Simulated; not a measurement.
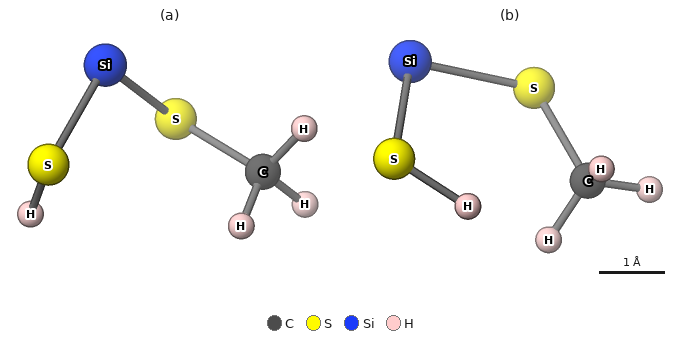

The structure of CH₄S₂Si (coarse preliminary run) before (left) and after (right) a relaxation, at one scale.

A ball-and-stick model, seen at a tilt.

The start comes from a force field.

The calculation used an electronic-structure code, RKS PBE-D4/def2-SVP. Settings: force threshold 0.03 eV/Å; at most 200 steps.

### What changed between the two?

The energy falls by 79.0 kJ/mol in 16 accepted moves (17 points after the start). The largest force component goes from 1.7 to 0.0099 eV/Å. The line search rejected the trial step at point 14 of the run, counted from 0. The atom that moves furthest after the best rigid fit is an H atom (1.73 Å). By element the largest moves are H 1.73 Å, Si 0.85 Å, S 0.56 Å, C 0.27 Å. Near-neighbour distances that change, for instance: S–Si 2.092 → 2.180 Å, C–H 1.151 → 1.107 Å, S–Si 2.130 → 2.167 Å, C–S 1.794 → 1.830 Å. Among the angles between lasting bonds that change: C–S–Si 102.0° → 112.3°, Si–S–H 94.3° → 103.5°, H–C–H 102.5° → 108.8°. Among other motions, groups turn about S–Si by about 70°, S–Si by about 35°. The run took about 70 core-seconds on a shared host.
